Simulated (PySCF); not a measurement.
B₂H₅ (charge −1): single-point calculation

B₂H₅, charge −1, SMILES B[BH3-], computed with CCSD(T)/6-31G, RHF (PySCF 2.14.0).

The geometry comes from this level: GFN2-xTB.

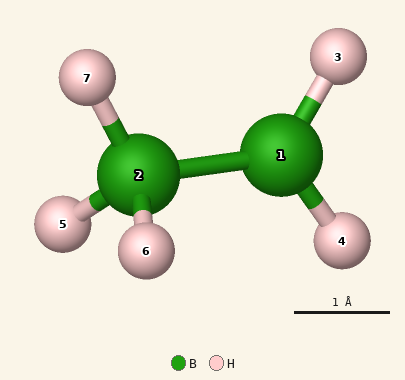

**Figure 1.** The structure (ball-and-stick view, seen at a tilt; atoms are numbered from 1 in the order of the input). Bond lengths as drawn: B–B 1.68 Å and B–H 1.20 to 1.24 Å.

Results in brief

| quantity | value |
| --- | --- |
| outcome | converged |
| total energy | −52.346366 hartree |
| SCF energy | −52.185717 hartree |
| correlation energy | −0.160649 hartree |
| (T) correction | −0.003421 hartree |
| basis functions | 28 |
| T1 diagnostic | 0.012 |
| HOMO of the SCF reference | −4.20 eV |
| LUMO of the SCF reference | 8.54 eV |
| hardware | 1 thread of Arm Neoverse V1, 24 GiB of memory available, shared host |
| wall time | 1 s |
| peak memory | 0.12 GiB |

Remarks

Also noted for this run: dipole of an ion depends on the origin.

Input file (input.py)
```python
from pyscf import gto, cc

molecule = gto.M(
    atom='''
B      0.396861    -1.537481     0.896392
B     -0.226597     1.159385    -0.660233
H      2.385118    -2.132216     1.831126
H     -1.145779    -3.171395     1.242457
H     -1.004446     0.702166    -2.825254
H     -1.969473     2.324552     0.392043
H      1.564334     2.654990    -0.876531
''',
    max_memory=1860,
    basis='6-31g',
    spin=0,
    charge=-1,
    unit='bohr',
    verbose=4,
)

calc0 = molecule.RHF()
calc0.conv_tol = 1e-10
calc0.kernel()
if not calc0.converged:
    calc0 = calc0.newton().run(calc0.mo_coeff, calc0.mo_occ)

mycc = cc.CCSD(calc0, frozen=2)
mycc.kernel()
e_t = mycc.ccsd_t()
energy = mycc.e_tot + e_t
print('Final energy', energy)
```

Command:
```bash
OMP_NUM_THREADS=1 python input.py
```

Output
```
PySCF version 2.14.0

[INPUT] num. atoms = 7
[INPUT] num. electrons = 16
[INPUT] charge = -1
[INPUT] spin (= nelec alpha-beta = 2S) = 0
[INPUT] symmetry False subgroup None
[INPUT] Mole.unit = bohr
[INPUT] Symbol           X                Y                Z      unit          X                Y                Z       unit  Magmom
[INPUT]  1 B      0.210009797103  -0.813599907422   0.474350218451 AA    0.396861000000  -1.537481000000   0.896392000000 Bohr   0.0
[INPUT]  2 B     -0.119909968463   0.613520120682  -0.349380257497 AA   -0.226597000000   1.159385000000  -0.660233000000 Bohr   0.0
[INPUT]  3 H      1.262150090955  -1.128320115959   0.968990149523 AA    2.385118000000  -2.132216000000   1.831126000000 Bohr   0.0
[INPUT]  4 H     -0.606320135551  -1.678229960826   0.657479929948 AA   -1.145779000000  -3.171395000000   1.242457000000 Bohr   0.0
[INPUT]  5 H     -0.531529932800   0.371570245483  -1.495060031861 AA   -1.004446000000   0.702166000000  -2.825254000000 Bohr   0.0
[INPUT]  6 H     -1.042200229122   1.230099943999   0.207460221301 AA   -1.969473000000   2.324552000000   0.392043000000 Bohr   0.0
[INPUT]  7 H      0.827809903067   1.404960203220  -0.463840229865 AA    1.564334000000   2.654990000000  -0.876531000000 Bohr   0.0

nuclear repulsion = 26.045677685976
number of shells = 20
number of NR pGTOs = 64
number of NR cGTOs = 28
basis = 6-31g
ecp = {}

******** <class 'pyscf.scf.hf.RHF'> ********
method = RHF
initial guess = minao
damping factor = 0
level_shift factor = 0
DIIS = <class 'pyscf.scf.diis.CDIIS'>
diis_start_cycle = 1
diis_space = 8
diis_damp = 0
SCF conv_tol = 1e-10
SCF conv_tol_grad = None
SCF max_cycles = 50
direct_scf = True
direct_scf_tol = 1e-13
Set gradient conv threshold to 1e-05
Initial guess from minao.
init E= -51.9901552355341
  HOMO = -0.267628015886847  LUMO = 0.00107801598964019  gap/eV = 7.31186
cycle= 1 E= -52.151355238032  delta_E= -0.161  |g|= 0.279  |ddm|= 1.84
  HOMO = -0.109160506640837  LUMO = 0.32417683766789  gap/eV = 11.79171
cycle= 2 E= -52.1829113834232  delta_E= -0.0316  |g|= 0.0751  |ddm|= 0.526
  HOMO = -0.156676226519253  LUMO = 0.311757120277877  gap/eV = 12.74672
cycle= 3 E= -52.1854459405262  delta_E= -0.00253  |g|= 0.0212  |ddm|= 0.113
  HOMO = -0.154205467804633  LUMO = 0.313955603513955  gap/eV = 12.73931
cycle= 4 E= -52.1857105285311  delta_E= -0.000265  |g|= 0.00243  |ddm|= 0.052
  HOMO = -0.154405058365852  LUMO = 0.313813727356631  gap/eV = 12.74088
cycle= 5 E= -52.1857165446085  delta_E= -6.02e-06  |g|= 0.000478  |ddm|= 0.00957
  HOMO = -0.15436399565148  LUMO = 0.313974382729528  gap/eV = 12.74414
cycle= 6 E= -52.1857168174316  delta_E= -2.73e-07  |g|= 0.000104  |ddm|= 0.00227
  HOMO = -0.154395725071632  LUMO = 0.313938347003803  gap/eV = 12.74402
cycle= 7 E= -52.1857168271147  delta_E= -9.68e-09  |g|= 2.12e-05  |ddm|= 0.0004
  HOMO = -0.154390266413645  LUMO = 0.313942392197178  gap/eV = 12.74398
cycle= 8 E= -52.1857168276004  delta_E= -4.86e-10  |g|= 4.51e-06  |ddm|= 8.88e-05
  HOMO = -0.154390852719466  LUMO = 0.313942272820023  gap/eV = 12.74399
cycle= 9 E= -52.1857168276209  delta_E= -2.05e-11  |g|= 4.55e-07  |ddm|= 2.38e-05
  HOMO = -0.154390763240723  LUMO = 0.313942231413096  gap/eV = 12.74399
Extra cycle  E= -52.1857168276211  delta_E= -1.42e-13  |g|= 1.7e-07  |ddm|= 1.75e-06
converged SCF energy = -52.1857168276211

******** <class 'pyscf.cc.ccsd.CCSD'> ********
CC2 = 0
CCSD nocc = 6, nmo = 26
frozen orbitals 2
max_cycle = 50
direct = 0
conv_tol = 1e-07
conv_tol_normt = 1e-05
diis_space = 6
diis_start_cycle = 0
diis_start_energy_diff = 1e+09
Init t2, MP2 energy = -52.3116126541238  E_corr(MP2) -0.125895826502778
Init E_corr(CCSD) = -0.125895826502798
cycle = 1  E_corr(CCSD) = -0.148032964030541  dE = -0.0221371375  norm(t1,t2) = 0.0438738
cycle = 2  E_corr(CCSD) = -0.154032709409294  dE = -0.00599974538  norm(t1,t2) = 0.0163993
cycle = 3  E_corr(CCSD) = -0.15722151291956  dE = -0.00318880351  norm(t1,t2) = 0.00796669
cycle = 4  E_corr(CCSD) = -0.157323720977402  dE = -0.000102208058  norm(t1,t2) = 0.00217376
cycle = 5  E_corr(CCSD) = -0.157218618131595  dE = 0.000105102846  norm(t1,t2) = 0.00104635
cycle = 6  E_corr(CCSD) = -0.157229379917643  dE = -1.0761786e-05  norm(t1,t2) = 0.000253043
cycle = 7  E_corr(CCSD) = -0.157227964108849  dE = 1.41580879e-06  norm(t1,t2) = 5.0767e-05
cycle = 8  E_corr(CCSD) = -0.157228059126467  dE = -9.50176177e-08  norm(t1,t2) = 1.6559e-05
cycle = 9  E_corr(CCSD) = -0.157227790471893  dE = 2.68654574e-07  norm(t1,t2) = 4.86081e-06
cycle = 10  E_corr(CCSD) = -0.157227669364004  dE = 1.21107889e-07  norm(t1,t2) = 1.61973e-06
cycle = 11  E_corr(CCSD) = -0.15722760993039  dE = 5.94336145e-08  norm(t1,t2) = 5.33492e-07
CCSD converged
E(CCSD) = -52.34294443755144  E_corr = -0.1572276099303898
CCSD(T) correction = -0.0034214376265339
Final energy -52.34636587517797
```

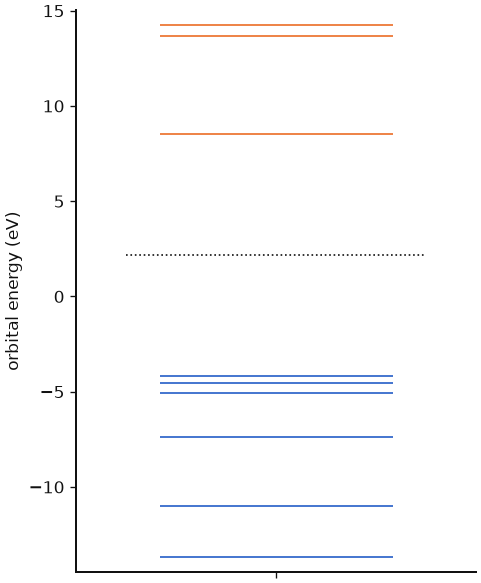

**Figure 2.** Orbital energies near the frontier (SCF reference); the dotted line parts filled from empty levels, and levels within 0.02 eV of each other stand side by side. Highest filled −4.20 eV, lowest empty 8.54 eV, 12.74 eV apart.
